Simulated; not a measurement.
# Na2F: one candidate structure, part 4 of 4

Aim: relax Na2F from this start, anti-CaC2 type (I4/mmm, No. 139), and see where it ends.

DFT PBE, scalar-relativistic, plane waves, PAW. The steps go on from the part before.

**9. Relaxing cell and atoms (the lower structure)**

File input.yaml:

```yaml
crystal:
  lattice:
    - [1.7157283445, 0.9905762215, 5.9425748383]
    - [-1.7157283445, 0.9905762215, 5.9425748383]
    - [0.0, -1.9811524431, 5.9425748383]
  atoms:
    - { symbol: Na, position: [0.7428619028, 0.7428619028, 0.7428619028] }
    - { symbol: Na, position: [0.2571380972, 0.2571380972, 0.2571380972] }
    - { symbol: F, position: [0.0, 0.0, 0.0] }
basis:
  ecutwfc: 420
kpoints:
  mp_grid: { grid: [18, 18, 18] }
hamiltonian:
  xc: pbe
scf:
  occupations: { method: gaussian, width: 0.1 }
output:
  forces: true
  stress: true
  eigenvalues: true
relax:
  adjacent_minimum: "off"
  f_tol: 0.01
  max_steps: 80
  cell: { stress_tol: 0.05 }
```

Command:

```
dft run input.yaml --threads 1 --pin off --max-ram 2560MiB --backend cpu --events-out ev --progress --plain --runs-dir out
```

Standard output:

```text
Warning: RAYON_NUM_THREADS=1 ignored (pool sized by the plan → 1); use --threads N
basis.fft_grid_basis auto: the FFT boxes are laid along the combinations [[1, 0, -1], [0, 1, -1], [0, 0, 1]] of the cell's own vectors, 3.431, 3.431 and 6.264 Å long. The dense box has 24×24×45 points. Along the cell's own vectors, as sized, it would have 45×45×45, 3.52 times as many. Of the 12 symmetry operations that the crystal satisfies within crystal.symmetry.tolerance (time reversal apart; of a slab, those that keep its plane) the dense box along the cell's own vectors carries 12, and the one as laid loses 8 of those. basis.fft_grid_basis: typed keeps the cell's own vectors: state it where this run's energies or levels are differenced outside the engine with another run's, or held beside a run that keeps those vectors.
Engine: dft, x86_64-unknown-linux-gnu
Pseudopotentials: kind: paw
Pseudopotential: Na, paw, valence charge 9, recommended cutoff 420 eV (normal), Na.paw
Pseudopotential: F, paw, valence charge 7, recommended cutoff 420 eV (normal), F.paw
Functional definition: PBE
  parameter kappa = 0.804
  parameter beta = 0.06672455060314922
  exchange = pbe_x(kappa = kappa, mu = beta*pi^2/3)
  correlation = pbe_c(beta = beta)
Crystal: 3 atoms, lattice volume = 60.599 Å³
Basis set: ecut = 420 eV, 1189 PW (Γ), FFT grids on a1−a3, a2−a3, a3, exchange–correlation on 48×48×90 points (8 copies of the dense FFT grid, shifted against one another)
Bands: 17, of which v1, the nominal top of the filled ones, is band 13 counted from 1 (12 counted from 0)
Symmetry: 12 space group operations
Space group: R-3m (ITA 166), of the structure as read, at distance tolerance 3.9e-5 Å
k-points: 580 of 5832
Non-local potential: Na, projectors of the file, l = 0: 3, l = 1: 2, l = 2: 1
Non-local potential: F, projectors of the file, l = 0: 2, l = 1: 2, l = 2: 1
PAW form: soft (Blöchl's): semilocal exchange-correlation on the pseudo side does not see the compensation charge
PAW one-centre angular grid: Na, 110 points (default); XC on 64 Gauss nodes
PAW one-centre angular grid: F, 110 points (default); XC on 64 Gauss nodes
Initial density: superposition of atomic densities (neutral atoms: chi_scale 0, normalization atom), corrected by the library's trained network
Initial wavefunctions: pseudopotential atomic-orbital guess
Functional: x = pbe(κ = 0.804, μ = 0.2195149727645171), c = pbe(β = 0.06672455060314922)
SCF iter   1: F=—  HF=-3783.564495 eV  |F-HF|=—  |Δ(HF+E_count)|=         —  Δρ=1.56e-3  dr2=9.77e-4  ethr=1.77e-3  ⟨swp⟩=5.1  Hψ=45587  notcnv=0
preconditioner: auto → LDOS  [metal: Δε(μ)=0.017 eV  Ē_g=10.456 eV  σ=0.100 eV  W_gap=0.10  n_scr=16 (ndim 8)  ℏωp=12.6 eV  f_vac=0.017  D(μ)=0.44/eV (n_scr^D=2)  β→1.0]
SCF iter   2: F=—  HF=-3783.564387 eV  |F-HF|=—  |Δ(HF+E_count)|=   1.08e-4  Δρ=1.46e-3  dr2=8.27e-4  ethr=3.91e-6  ⟨swp⟩=2.0  Hψ=21081  notcnv=0
SCF iter   3: F=—  HF=-3783.564217 eV  |F-HF|=—  |Δ(HF+E_count)|=   1.70e-4  Δρ=6.52e-4  dr2=1.69e-4  ethr=3.31e-6  ⟨swp⟩=2.0  Hψ=12421  notcnv=0
SCF iter   4: F=—  HF=-3783.564202 eV  |F-HF|=—  |Δ(HF+E_count)|=   1.51e-5  Δρ=1.73e-4  dr2=1.29e-5  ethr=6.74e-7  ⟨swp⟩=2.0  Hψ=11400  notcnv=0
SCF iter   5: F=—  HF=-3783.564275 eV  |F-HF|=—  |Δ(HF+E_count)|=   7.33e-5  Δρ=3.31e-5  dr2=7.33e-7  ethr=5.16e-8  ⟨swp⟩=2.0  Hψ=15408  notcnv=0
SCF iter   6: F=-3783.564275 eV  HF=-3783.564275 eV  |F-HF|=8.19e-9  |Δ(HF+E_count)|=   1.60e-7  Δρ=4.31e-6  dr2=1.07e-8  ethr=4.00e-10  ⟨swp⟩=4.1  Hψ=38829  notcnv=0
SCF 1 converged in 6 iterations: F = -3783.564275 eV  dr2 = 1.07e-8
relax step   1: F+E_penalty+E_count = -3783.56427540 eV  Δ(F+E_penalty+E_count) = +0.000e0 eV  max|allowed force component| = 1.155e-2 eV/Å  Δτ_max = 0.0000 Å  P = +0.029 GPa  Ω = 60.599 Å³  (6 SCF iters, dr2 threshold 1.00e-7 eV, accepted)
Crystal: 3 atoms, lattice volume = 60.479 Å³
Initial density: handed on by an earlier stage of this run
Initial wavefunctions: those handed on with the density
iter 1 solved again at ethr=1.20e-6 eV; its pass at ethr=3.10e-3 eV (dr2=2.99e-4 eV) is discarded
SCF iter   1: F=—  HF=-3783.564485 eV  |F-HF|=—  |Δ(HF+E_count)|=         —  Δρ=7.78e-4  dr2=3.07e-4  ethr=1.20e-6  ⟨swp⟩=1.8  Hψ=47330  notcnv=0
preconditioner: auto → LDOS  [metal: Δε(μ)=0.020 eV  Ē_g=10.410 eV  σ=0.100 eV  W_gap=0.11  n_scr=16 (ndim 8)  ℏωp=12.6 eV  f_vac=0.020  D(μ)=0.43/eV (n_scr^D=2)  β→1.0]
SCF iter   2: F=—  HF=-3783.564368 eV  |F-HF|=—  |Δ(HF+E_count)|=   1.17e-4  Δρ=4.15e-4  dr2=6.99e-5  ethr=1.20e-6  ⟨swp⟩=2.0  Hψ=15938  notcnv=0
SCF iter   3: F=—  HF=-3783.564427 eV  |F-HF|=—  |Δ(HF+E_count)|=   5.91e-5  Δρ=2.56e-4  dr2=2.36e-5  ethr=2.79e-7  ⟨swp⟩=2.0  Hψ=12370  notcnv=0
SCF iter   4: F=—  HF=-3783.564420 eV  |F-HF|=—  |Δ(HF+E_count)|=   7.23e-6  Δρ=5.09e-5  dr2=9.46e-7  ethr=9.43e-8  ⟨swp⟩=2.0  Hψ=11643  notcnv=0
SCF iter   5: F=—  HF=-3783.564420 eV  |F-HF|=—  |Δ(HF+E_count)|=   2.82e-7  Δρ=7.56e-6  dr2=2.24e-8  ethr=3.78e-9  ⟨swp⟩=2.0  Hψ=11794  notcnv=0
SCF iter   6: F=-3783.564420 eV  HF=-3783.564420 eV  |F-HF|=5.59e-10  |Δ(HF+E_count)|=  2.27e-10  Δρ=1.43e-6  dr2=7.48e-10  ethr=3.34e-11  ⟨swp⟩=4.0  Hψ=33125  notcnv=0
SCF 2 converged in 6 iterations: F = -3783.564420 eV  dr2 = 7.48e-10
relax step   2: F+E_penalty+E_count = -3783.56441975 eV  Δ(F+E_penalty+E_count) = -1.444e-4 eV  max|allowed force component| = 6.811e-3 eV/Å  Δτ_max = 0.0050 Å  P = +0.033 GPa  Ω = 60.479 Å³  energy of the carried Pulay correction = +1.439e-4 eV  (6 SCF iters, dr2 threshold 8.34e-9 eV, accepted)
Initial wavefunctions: pseudopotential atomic-orbital guess (no wavefunctions were taken with the density)
iter 1 solved again at ethr=2.22e-8 eV; its pass at ethr=3.10e-3 eV (dr2=5.56e-6 eV) is discarded
SCF iter   1: F=—  HF=-3783.564202 eV  |F-HF|=—  |Δ(HF+E_count)|=         —  Δρ=1.30e-5  dr2=1.81e-8  ethr=2.22e-8  ⟨swp⟩=3.1  Hψ=72854  notcnv=0
preconditioner: auto → LDOS  [metal: Δε(μ)=0.021 eV  Ē_g=10.428 eV  σ=0.100 eV  W_gap=0.12  n_scr=16 (ndim 8)  ℏωp=12.6 eV  f_vac=0.020  D(μ)=0.43/eV (n_scr^D=2)  β→1.0]
SCF iter   2: F=—  HF=-3783.564275 eV  |F-HF|=—  |Δ(HF+E_count)|=   7.33e-5  Δρ=1.12e-5  dr2=4.46e-8  ethr=7.23e-11  ⟨swp⟩=2.0  Hψ=17179  notcnv=0
SCF iter   3: F=—  HF=-3783.564275 eV  |F-HF|=—  |Δ(HF+E_count)|=   1.09e-8  Δρ=2.64e-6  dr2=2.43e-9  ethr=7.23e-11  ⟨swp⟩=2.0  Hψ=15947  notcnv=0
SCF iter   4: F=—  HF=-3783.564275 eV  |F-HF|=—  |Δ(HF+E_count)|=  1.01e-10  Δρ=3.21e-7  dr2=3.20e-11  ethr=9.73e-12  ⟨swp⟩=2.0  Hψ=11811  notcnv=0
SCF iter   5: F=-3783.564275 eV  HF=-3783.564275 eV  |F-HF|=4.09e-12  |Δ(HF+E_count)|=  1.77e-11  Δρ=9.93e-8  dr2=2.69e-12  ethr=1.00e-12  ⟨swp⟩=5.0  Hψ=36462  notcnv=0
SCF 3 converged in 5 iterations: F = -3783.564275 eV  dr2 = 2.69e-12
relax step   3: F+E_penalty+E_count = -3783.56427516 eV  Δ(F+E_penalty+E_count) = +1.446e-4 eV  max|allowed force component| = 6.817e-3 eV/Å  Δτ_max = 0.0000 Å  P = +0.028 GPa  Ω = 60.479 Å³  stress off target by 4.11e-2 GPa  SCF on the basis re-selected at this cell (its energy is not comparable with the rows above)  (5 SCF iters)
basis re-selected at this cell: Δ(F+E_penalty+E_count) = +1.446e-4 eV, ΔP = -0.005 GPa vs the last step (what re-selecting the basis moved, of the pressure what is left beyond the Pulay correction that the steps carried, after the strain that the cell walked since its last selection, with what the two solves' SCF thresholds leave and, on support functions, any second-order correction that the steps lacked; it is no measure of the basis error at this ecutwfc). This SCF's stress stands 4.11e-2 GPa from its target on what of the cell is left free (relax.cell.stress_tol is 5.00e-2 GPa) and its largest allowed force component is 6.82e-3 eV/Å (relax.f_tol is 1.00e-2 eV/Å): within both
SCF converged after 5 iterations
Free energy (F): -3783.564275 eV
Harris-Foulkes:  -3783.564275 eV  (|F-HF|=4.09e-12)
Internal energy: -3783.562103 eV  (E = F + TS)
E sigma→0 (E₀):  -3783.563189 eV
Entropy (-TS):   -0.002172 eV (-0.724 meV/atom)
Fermi energy:    4.075577 eV
--- Per-component energies (eV) ---
  E_band       = -498.584146
  E_kinetic    = 448.680607
  E_local      = -3522.468936  (includes V_loc(G=0)·N_el)
  E_nonlocal   = 303.586654
  E_hartree    = 1310.177141
  E_xc         = -158.447755
  E_vxc        = -203.311923  (∫ρ·V_xc dr)
  E_paw        = -726.603116  (= ΣΔE_a)
  E_vpaw       = -145.427033  (= ΣTr[D̂ρ^β])
  E_aug_tail   = 0.002094  (compensation charges beyond the density's cutoff)
  E_ewald      = -1438.488792
  E_smearing   = -0.002172  (= −TS)
  E_closure    = -0.000000  (closes the sum)
  Σ components = -3783.564275   (vs F -3783.564275, Δ=0.00e0)
--- Forces (eV/Å), atoms counted from 1 ---
  atom   1  Na     0.00000000     0.00000000    -0.00681698
  atom   2  Na    -0.00000000    -0.00000000     0.00681698
  atom   3  F      0.00000000     0.00000000    -0.00000000
  max |Σ_I F_I| component: 1.73e-18 eV/Å
--- Stress (GPa, compression-positive) ---
        0.021948       0.000000      -0.000000
        0.000000       0.021948      -0.000000
       -0.000000      -0.000000       0.041096
  P = ⅓ Tr σ = 0.0283 GPa (0.283 kbar)
--- Band table (eV; the first three rows and the last of 580) ---
  k-point 0: bands = ["-49.0490", "-49.0439", "-21.2344", "-20.9481", "-20.9481", "-20.9411", "-20.9411", "-20.9237", "-20.2363", "-2.3614", "-1.7170", "-1.7170", "1.4217", "6.6720", "6.8405", "15.3230", "16.4775"]
  k-point 1: bands = ["-49.0488", "-49.0438", "-21.2332", "-20.9503", "-20.9487", "-20.9437", "-20.9415", "-20.9239", "-20.2334", "-2.3524", "-1.7547", "-1.7222", "1.4884", "6.6365", "6.9817", "15.3273", "15.8191"]
  k-point 2: bands = ["-49.0483", "-49.0435", "-21.2302", "-20.9570", "-20.9504", "-20.9503", "-20.9426", "-20.9243", "-20.2254", "-2.3264", "-1.8579", "-1.7374", "1.6822", "6.6493", "7.2815", "14.3990", "14.9388"]
  k-point 579: bands = ["-49.0482", "-49.0447", "-21.2230", "-20.9465", "-20.9465", "-20.9426", "-20.9426", "-20.9419", "-20.2292", "-2.4558", "-1.7168", "-1.7168", "2.2288", "4.1153", "10.4632", "11.5972", "15.9158"]
--- Relaxed structure (2 steps of the walk, 2 accepted, 1 SCFs on fresh bases) ---
  F+E_penalty+E_count = -3783.56427516 eV   max|allowed force component| = 6.817e-3 eV/Å   (the final SCF, on the basis selected at the relaxed cell)
  cell:  # Å, volume = 60.4789 Å³
    - [1.7146213140026996, 0.9899370771810733, 5.9385015072412495]
    - [-1.7146213140026996, 0.9899370771810733, 5.9385015072412495]
    - [4.045754538563147e-36, -1.9798741544121115, 5.938501507232921]
  atoms:
    - { symbol: Na, position: [0.7431428943377388, 0.7431428943377388, 0.743142894337739] }
    - { symbol: Na, position: [0.2568571056622612, 0.2568571056622612, 0.2568571056622612] }
    - { symbol: F, position: [-8.848747610654267e-32, -8.848747610654267e-32, 1.769677502100987e-31] }
```

It took 57 s on 1 thread of Intel Xeon Platinum 8488C (Sapphire Rapids), shared host; peak memory 0.78 GiB.

Relaxation path:

```csv
step,E - E(step 1) (eV/cell),largest force component (eV/Å),pressure (GPa),volume (Å³)
1,0.0000,0.0116,0.03,60.60
2,-0.0001,0.0068,0.03,60.48
3,0.0000,0.0068,0.03,60.48
```

Step 1 is the start. Step 3 repeats the geometry before it on a plane-wave basis chosen anew for that cell, so its energy need not be comparable with the rows above.

Lengths and angles in the start's conventional setting:

|  | before | after | change |
| --- | --- | --- | --- |
| a (Å) | 3.431 | 3.429 | -0.1 % |
| b (Å) | 3.431 | 3.429 | -0.1 % |
| c (Å) | 17.828 | 17.816 | -0.1 % |
| volume (Å³/atom) | 20.20 | 20.16 | -0.2 % |
| shortest distance (Å) | 2.402 | 2.403 | +0.1 % |
| space group (0.01 Å) | R-3m | R-3m | same |

Forces and stress were held to the start's 12 operations: a distortion of lower symmetry was not tested.

**10. Changing settings: occupations.method fermi_dirac, occupations.width 0.15**

input.yaml, as its differences from that of step 9:

```diff
@@ -16,7 +16,7 @@
 scf:
-  occupations: { method: gaussian, width: 0.1 }
+  occupations: { method: fermi_dirac, width: 0.15 }
 output:
   forces: true
+  eigenvalues: true
   stress: true
-  eigenvalues: true
 relax:
```

Command:

```
dft run input.yaml --threads 1 --pin off --max-ram 2560MiB --backend cpu --events-out ev --progress --plain --runs-dir out
```

Standard output (excerpt; [...] marks lines left out):

```text
Warning: RAYON_NUM_THREADS=1 ignored (pool sized by the plan → 1); use --threads N
[...]
[... 4 set-up lines as earlier in the session ...]
[...]
Crystal: 3 atoms, lattice volume = 60.599 Å³
[...]
  cell:  # Å, volume = 60.7197 Å³
    - [1.7167502369953909, 0.9911662114439627, 5.947369843197458]
    - [-1.7167502369953909, 0.9911662114439627, 5.947369843197458]
    - [-6.677478241584473e-35, -1.9823324229379649, 5.947369843189119]
  atoms:
    - { symbol: Na, position: [0.7427979991544933, 0.7427979991544933, 0.7427979991544935] }
    - { symbol: Na, position: [0.25720200084550665, 0.25720200084550665, 0.25720200084550665] }
    - { symbol: F, position: [-8.10873477127822e-21, -8.108734771278223e-21, -8.10873477094085e-21] }
```

Wall time 57 s (1 thread of Intel Xeon Platinum 8488C (Sapphire Rapids), shared host); peak memory 0.78 GiB.

| run | ending | energy change | pressure (GPa) | gap (eV) | force (eV/Å) | cycles | time |
| --- | --- | --- | --- | --- | --- | --- | --- |
| step 9 | converged | 0 | 0.0 | 0.00 | 0.01 | - | 57 s |
| variant | converged | +0.2 meV/atom (σ→0) | 0.0 | 0.00 | 0.01 | 17 | 57 s |

Changing the smearing moves the energy by +0.2 meV/atom (σ→0 values), and the final volume goes from 60.48 to 60.72 Å³.

**11. Results**

This closing draws on all 4 parts.

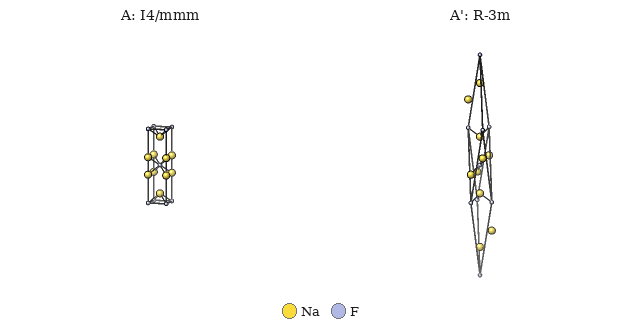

The relaxed structures, one cell each, at one scale.

Formation energies count from the elements, computed with the same settings in runs not shown here.

Rows marked E are candidates relaxed earlier by the same steps.

```
candidate                               start  space group at the end  atoms  volume (Å³/atom)  energy above the lowest (meV/atom)  gap on the mesh (eV)  formation energy (eV/atom)
       A'                  from a rattle test                    R-3m      3             20.16                                 0.0                  0.00                      -1.713
       E1  3R molybdenite type (R3m, No. 160)                     R3m      3             19.95                                33.4                  0.00                      -1.679
        A    anti-CaC2 type (I4/mmm, No. 139)                  I4/mmm      3             18.45                               120.4                  0.00                      -1.592
```

**Reading.** A' (R-3m) is lowest, 33 meV/atom under E1. Other structures, not tried here, may lie lower. With -1.71 eV/atom the lowest lies under the elements, which doesn't yet make it stable against other compounds of them. The final runs have no spin polarisation, so no magnetic state was tried and one may lie lower. Where forces pass 15 eV/Å atoms stand far too close, the PAW spheres overlap strongly and those numbers are rough.
